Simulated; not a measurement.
# Run report: LaB$_{6}$, single-point calculation

System: LaB$_{6}$ (Pm-3m, 7 atoms in the cell).
Method: DFT, PBE, plane waves, PAW, no spin polarisation.

The structure was built on a prototype by a generator; it need not be a known phase.

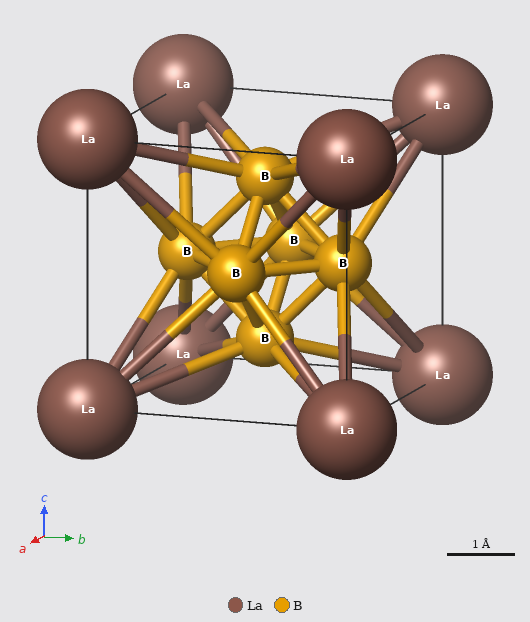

Figure 1. The input geometry (ball-and-stick view of the cell of the calculation, seen slightly off an axis). An atom can appear more than once, as a periodic image.

Summary:

```csv
quantity,value
outcome,converged
space group (tolerance 0.01 Å),Pm-3m (221)
electrons treated,29
free energy,−7189.5098 eV
Fermi energy,12.238 eV
pressure,−0.28 GPa
largest force (length of the vector),0.002 eV/Å
hardware,"8 threads of Arm Neoverse V2, 24 GiB of memory available, shared host"
wall time,0.7 s (CPU time 3.4 s)
peak memory,0.37 GiB
```

Notes:

Settings chosen away from the usual ones: kpoints.mp_grid.shift = [0.5, 0.5, 0.5], scf.algorithm = "direct_min".

The input:
```yaml
crystal:
  lattice:
    - [4.1569950254, 0.0, 0.0]
    - [0.0, 4.1569950254, 0.0]
    - [0.0, 0.0, 4.1569950254]
  atoms:
    - { symbol: La, position: [4.806427974193e-19, 5.998720184845e-19, 7.153753263914e-19] }
    - { symbol: B, position: [0.1997467300271, 0.5, 0.5] }
    - { symbol: B, position: [0.8002532699729, 0.5, 0.5] }
    - { symbol: B, position: [0.5, 0.5, 0.1997467300271] }
    - { symbol: B, position: [0.5, 0.5, 0.8002532699729] }
    - { symbol: B, position: [0.5, 0.1997467300271, 0.5] }
    - { symbol: B, position: [0.5, 0.8002532699729, 0.5] }
basis:
  ecutwfc: 420
  ecutrho_ratio: 4
kpoints:
  mp_grid: { grid: [6, 6, 6], shift: [0.5, 0.5, 0.5] }
hamiltonian:
  xc: pbe
scf:
  occupations: { method: gaussian, width: 0.05 }
  algorithm: direct_min
output:
  forces: true
  stress: true
```

Launch command:
```bash
dft run input.yaml --threads 8 --pin off --max-ram 12288MiB --backend cpu --events-out ev --progress --plain --runs-dir out
```

Output:
```
Engine: dft, aarch64-unknown-linux-gnu
Pseudopotentials: kind: paw
Pseudopotential: La, paw, valence charge 11, recommended cutoff 420 eV (normal), La.paw
Pseudopotential: B, paw, valence charge 3, recommended cutoff 420 eV (normal), B.paw
Functional definition: PBE
  parameter kappa = 0.804
  parameter beta = 0.06672455060314922
  exchange = pbe_x(kappa = kappa, mu = beta*pi^2/3)
  correlation = pbe_c(beta = beta)
Crystal: 7 atoms, lattice volume = 71.835 Å³
Basis set: ecut = 420 eV, 1365 PW (Γ), exchange–correlation on 60×60×60 points (8 copies of the dense FFT grid, shifted against one another)
Bands: 22, of which v1, the nominal top of the filled ones, is band 15 counted from 1 (14 counted from 0)
Symmetry: 48 space group operations
Space group: Pm-3m (ITA 221), of the structure as read, at distance tolerance 4.2e-5 Å
k-points: 10 of 216
Non-local potential: La, projectors of the file, l = 0: 3, l = 1: 2, l = 2: 2, l = 3: 3
Non-local potential: B, projectors of the file, l = 0: 2, l = 1: 2, l = 2: 1
PAW form: soft (Blöchl's): semilocal exchange-correlation on the pseudo side does not see the compensation charge
PAW one-centre angular grid: La, 590 points (default); XC on 64 Gauss nodes
PAW one-centre angular grid: B, 110 points (default); XC on 64 Gauss nodes
Initial density: superposition of atomic densities (neutral atoms: chi_scale 0, normalization atom), corrected by the library's trained network
Initial wavefunctions: pseudopotential atomic-orbital guess
Functional: x = pbe(κ = 0.804, μ = 0.2195149727645171), c = pbe(β = 0.06672455060314922)
SCF iter   1: F=—  HF=-7189.511854 eV  |F-HF|=—  |Δ(HF+E_count)|=         —  Δρ=3.56e-3  dr2=8.93e-3  ethr=1.77e-3  ⟨swp⟩=5.0  Hψ=1074  notcnv=0
preconditioner: auto → Resta (q_TF=auto, 2.345 Å⁻¹)  ε∞=5.6  [insulator: Δε(μ)=0.662 eV  Ē_g=10.653 eV  σ=0.050 eV  W_gap=0.50  n_scr=18 (ndim 8)  ℏωp=22.8 eV  f_vac=0.000  D(μ)=2.51/eV (n_scr^D=18)  ε∞_Penn≈5.6]
SCF iter   2: F=—  HF=-7189.510966 eV  |F-HF|=—  |Δ(HF+E_count)|=   8.88e-4  Δρ=1.67e-3  dr2=2.93e-3  ethr=3.08e-5  ⟨swp⟩=5.5  Hψ=804  notcnv=0  defer=1
iter 3 solved again at ethr=2.21e-8 eV; its pass at ethr=1.01e-5 eV (dr2=6.40e-6 eV) is discarded
SCF iter   3: F=—  HF=-7189.509816 eV  |F-HF|=—  |Δ(HF+E_count)|=   1.15e-3  Δρ=9.61e-5  dr2=1.05e-5  ethr=2.21e-8  ⟨swp⟩=5.1  Hψ=1149  notcnv=0
eigensolver tolerance schedule calibrated: the retry pair's looser diagonalisation under-reported the residual by θ = 0.39 (0.15/decade); ethr = c·dr2/N_el runs at the constant in force after the calibration composes with the one it found (an armed cap, an earlier calibration), c = 4.6e-2
SCF iter   4: F=-7189.509811 eV  HF=-7189.509811 eV  |F-HF|=1.10e-8  |Δ(HF+E_count)|=   4.04e-6  Δρ=4.62e-6  dr2=1.69e-8  ethr=1.68e-8  ⟨swp⟩=2.0  Hψ=369  notcnv=0
SCF 1 converged in 4 iterations: F = -7189.509811 eV  dr2 = 1.69e-8
  Residual-converged pass: ⟨swp⟩=4.1  Hψ=585  notcnv=0  max |occ|·‖R‖ = 6.1e-6 eV (tolerance 6.7e-6 eV)  dr2=4.06e-8  dr2_onsite=9.77e-10  max |Δocc| = 7.7e-9
  greatest PAW one-centre occupation: 0.970 electrons in one spin orbital (limit 2), on the La atom at site 0 (counted from 0), in its partial waves of l = 0
SCF converged after 4 iterations
Stability not checked: this state was not tested for a lower state beside it, because a direct minimisation reached the state, and no test of it is asked (direct_minimisation; see scf.lower_state_search)
Free energy (F): -7189.509811 eV
Harris-Foulkes:  -7189.509811 eV  (|F-HF|=1.10e-8)
Internal energy: -7189.506676 eV  (E = F + TS)
E sigma→0 (E₀):  -7189.508244 eV
Entropy (-TS):   -0.003135 eV (-0.448 meV/atom)
Fermi energy:    12.238150 eV
--- Per-component energies (eV) ---
  E_band       = 47.722024
  E_kinetic    = 492.060906
  E_local      = -387.836414  (includes V_loc(G=0)·N_el)
  E_nonlocal   = 166.055785
  E_hartree    = 119.605200
  E_xc         = -335.014122
  E_vxc        = -380.208767  (∫ρ·V_xc dr)
  E_paw        = -5889.773784  (= ΣΔE_a)
  E_vpaw       = -81.558550  (= ΣTr[D̂ρ^β])
  E_aug_tail   = -0.000017  (compensation charges beyond the density's cutoff)
  E_ewald      = -1354.604231
  E_smearing   = -0.003135  (= −TS)
  E_closure    = 0.000000  (closes the sum)
  Σ components = -7189.509811   (vs F -7189.509811, Δ=0.00e0)
--- Forces (eV/Å), atoms counted from 1 ---
  atom   1  La    -0.00000000     0.00000000     0.00000000
  atom   2  B      0.00193932     0.00000000     0.00000000
  atom   3  B     -0.00193932    -0.00000000     0.00000000
  atom   4  B     -0.00000000    -0.00000000     0.00193932
  atom   5  B     -0.00000000     0.00000000    -0.00193932
  atom   6  B     -0.00000000     0.00193932    -0.00000000
  atom   7  B      0.00000000    -0.00193932     0.00000000
  max |Σ_I F_I| component: 4.16e-17 eV/Å
--- Stress (GPa, compression-positive) ---
       -0.279254       0.000000       0.000000
       -0.000000      -0.279254       0.000000
        0.000000       0.000000      -0.279254
  P = ⅓ Tr σ = -0.2793 GPa (-2.793 kbar)
--- Band table (eV; the first three rows and the last of 10) ---
  k-point 0: bands = ["-20.9345", "-4.7992", "-4.6943", "-4.6943", "-3.1967", "3.4993", "4.1062", "4.1062", "5.3260", "5.7834", "5.7834", "9.6568", "9.6568", "10.2440", "12.4124", "12.4124", "12.4188", "13.8462", "13.8462", "13.9097", "14.0693", "14.1679"]
  k-point 1: bands = ["-20.9240", "-5.1047", "-4.6829", "-4.6573", "-2.8575", "2.4939", "4.0730", "4.0855", "5.5044", "5.9525", "7.3863", "8.8569", "8.8901", "10.1602", "11.1913", "13.1877", "13.2986", "13.8315", "13.9705", "14.0501", "14.1770", "14.1963"]
  k-point 2: bands = ["-20.9135", "-5.3706", "-4.6365", "-4.6196", "-2.5608", "1.7396", "4.0521", "4.2851", "5.5789", "6.1615", "8.2712", "8.3687", "8.8182", "10.1039", "10.3523", "13.4570", "13.6444", "13.9204", "14.0119", "14.0618", "14.1324", "14.2295"]
  k-point 9: bands = ["-20.8738", "-4.9582", "-4.9352", "-4.9352", "-2.6189", "2.2133", "2.2133", "2.3656", "7.1234", "7.4259", "7.4259", "9.3523", "9.4905", "9.4905", "13.6991", "13.7406", "13.7664", "13.7664", "13.8443", "13.8471", "13.8471", "16.0243"]
```
